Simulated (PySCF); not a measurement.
C10H13N3: NMR shielding calculation

- system: C10H13N3
- method: GIAO PBE0/pcSseg-1 NMR shielding, non-relativistic, gas phase (PySCF 2.14.0)

The geometry comes from this level: GFN2-xTB. Figures and captions count atoms from 1; the log counts them from 0 in places.

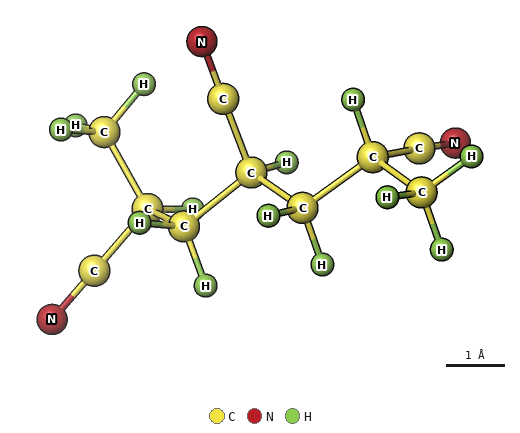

The structure as given in the input (ball-and-stick view, seen at a tilt). Bond lengths as drawn: C–C 1.45 to 1.54 Å, C–H 1.09 to 1.10 Å and C–N 1.14 Å.

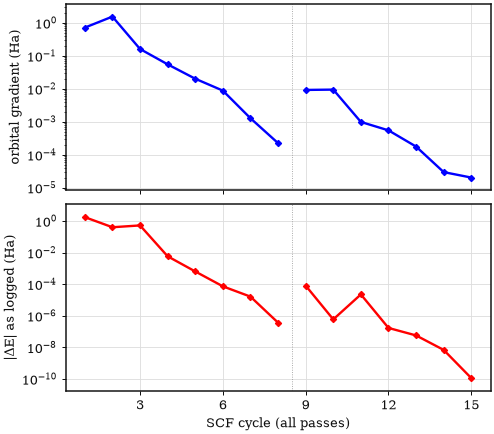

Convergence of the self-consistent field: orbital gradient and size of the energy change against the SCF cycle. The dotted line marks the change from a coarse to the final integration grid. The first 8 cycles use a coarse grid, the final grid takes over at cycle 9, and the field converges after 15 cycles in all.

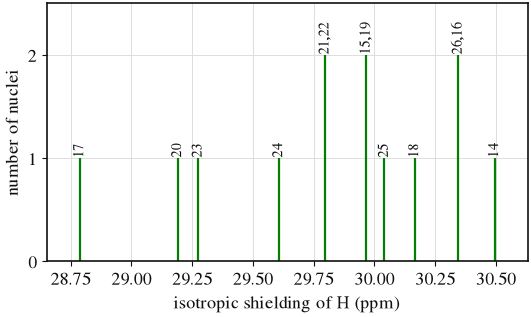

Isotropic shieldings of the hydrogen nuclei in this fixed geometry, labelled by atom number; shielding grows to the right, so chemical shift grows to the left. The least shielded is H17 (28.8 ppm), the most shielded H14 (30.5 ppm).

These pictures come from the run below.

Input file
```
{"job": {"xc": "PBE0", "basis": "pcSseg-1", "kind": "nmr", "pop": false}, "charge": 0, "multiplicity": 1}
C     -3.756771     0.720086    -0.283576
C     -2.490278    -0.009858     0.172884
C     -2.585777    -1.409518    -0.177712
N     -2.641641    -2.510267    -0.480569
C     -1.232075     0.589864    -0.476545
C      0.058063    -0.105420    -0.003767
C      0.170192     0.073153     1.426453
N      0.218446     0.254118     2.554296
C      1.289945     0.470215    -0.723129
C      2.514433    -0.458623    -0.670232
C      3.113329    -0.604421     0.731180
C      3.523145     0.075693    -1.560880
N      4.315108     0.512180    -2.259234
H     -3.706479     1.766172     0.009002
H     -4.637829     0.273624     0.171318
H     -3.860957     0.663434    -1.365345
H     -2.403595     0.056250     1.265083
H     -1.307960     0.491991    -1.562539
H     -1.181824     1.653938    -0.232811
H     -0.021446    -1.181036    -0.210952
H      1.550637     1.439467    -0.289617
H      1.026680     0.634218    -1.771888
H      2.233042    -1.449081    -1.052536
H      2.411491    -1.098361     1.398091
H      4.024880    -1.196987     0.689613
H      3.356194     0.371783     1.145828
```

The first line tells a small driver script what to run in PySCF; the rest is the geometry in Å.

Launch command:
```bash
OMP_NUM_THREADS=1 python <driver script> task.json out
```

What the program printed
```
coarse grid: 22112 points
cycle   1  E = -552.1731392096  dE =  1.752e+00  |g| = 7.196e-01  |ddm| = 4.675e+00
cycle   2  E = -551.7709332684  dE =  4.022e-01  |g| = 1.552e+00  |ddm| = 1.914e+00
cycle   3  E = -552.2954777440  dE = -5.245e-01  |g| = 1.615e-01  |ddm| = 1.267e+00
cycle   4  E = -552.3012996090  dE = -5.822e-03  |g| = 5.531e-02  |ddm| = 1.545e-01
cycle   5  E = -552.3019385068  dE = -6.389e-04  |g| = 2.027e-02  |ddm| = 5.627e-02
cycle   6  E = -552.3020116007  dE = -7.309e-05  |g| = 8.829e-03  |ddm| = 1.838e-02
cycle   7  E = -552.3020279048  dE = -1.630e-05  |g| = 1.284e-03  |ddm| = 6.929e-03
cycle   8  E = -552.3020282709  dE = -3.661e-07  |g| = 2.256e-04  |ddm| = 1.422e-03
final grid: 214896 points
cycle   9  E = -552.3790505203  dE = -8.101e-05  |g| = 9.265e-03  |ddm| = 5.165e-02
cycle  10  E = -552.3790499294  dE =  5.909e-07  |g| = 9.480e-03  |ddm| = 1.667e-02
cycle  11  E = -552.3790724216  dE = -2.249e-05  |g| = 9.910e-04  |ddm| = 8.076e-03
cycle  12  E = -552.3790725915  dE = -1.698e-07  |g| = 5.506e-04  |ddm| = 1.199e-03
cycle  13  E = -552.3790726484  dE = -5.692e-08  |g| = 1.774e-04  |ddm| = 4.426e-04
cycle  14  E = -552.3790726553  dE = -6.889e-09  |g| = 2.983e-05  |ddm| = 1.482e-04
cycle  15  E = -552.3790726554  dE = -1.132e-10  |g| = 2.038e-05  |ddm| = 3.600e-05
converged SCF energy = -552.3790726554

GIAO shielding tensors (ppm)
atom      isotropic    diamagn.    paramagn.     s11        s22        s33       span
  0 C      165.988     241.893     -75.905    151.229    158.569    188.167     36.938
  1 C      162.194     247.884     -85.690    148.951    166.820    170.811     21.861
  2 C       60.362     263.700    -203.338    -59.454    -54.080    294.619    354.073
  3 N      -33.743     340.870    -374.613   -198.850   -193.624    291.244    490.094
  4 C      142.078     249.876    -107.799    119.275    141.396    165.562     46.287
  5 C      156.763     252.466     -95.703    147.432    152.807    170.051     22.619
  6 C       59.176     265.623    -206.446    -61.963    -53.450    292.941    354.903
  7 N      -38.925     342.469    -381.395   -204.591   -193.166    280.980    485.571
  8 C      144.414     249.718    -105.305    127.914    140.573    164.754     36.840
  9 C      159.785     243.843     -84.058    150.002    156.118    173.237     23.235
 10 C      166.210     245.551     -79.341    155.774    161.563    181.294     25.520
 11 C       60.214     259.817    -199.603    -63.396    -53.027    297.066    360.462
 12 N      -30.881     339.528    -370.409   -197.620   -183.094    288.072    485.693
 13 H       30.495      27.175       3.320     25.578     28.467     37.441     11.863
 14 H       29.948      24.548       5.400     25.194     27.385     37.264     12.069
 15 H       30.354      26.996       3.358     26.344     28.645     36.073      9.729
 16 H       28.787      31.486      -2.699     24.730     28.566     33.066      8.336
 17 H       30.166      34.785      -4.618     25.167     31.285     34.047      8.880
 18 H       29.986      34.610      -4.624     24.942     31.404     33.611      8.669
 19 H       29.191      35.902      -6.711     24.751     30.048     32.772      8.021
 20 H       29.773      33.823      -4.050     26.176     30.321     32.820      6.644
 21 H       29.822      34.617      -4.796     23.621     32.043     33.801     10.180
 22 H       29.275      29.889      -0.614     25.572     28.646     33.607      8.036
 23 H       29.607      30.316      -0.709     23.761     30.100     34.959     11.198
 24 H       30.042      26.407       3.635     25.496     27.528     37.101     11.605
 25 H       30.335      29.099       1.236     27.111     28.512     35.383      8.272
```

Results in brief

```tsv
quantity	value
outcome	converged
total energy	−552.379073 hartree
HOMO	−9.48 eV
LUMO	−0.05 eV
dipole moment	3.49 D
isotropic shielding, C	59.2 to 166.2 ppm
isotropic shielding, N	−38.9 to −30.9 ppm
isotropic shielding, H	28.8 to 30.5 ppm
hardware	1 CPU thread, shared host
wall time	71 s
peak memory	1.4 GiB
```

Hardware: one thread of Arm Neoverse V2. The machine was shared with other jobs.
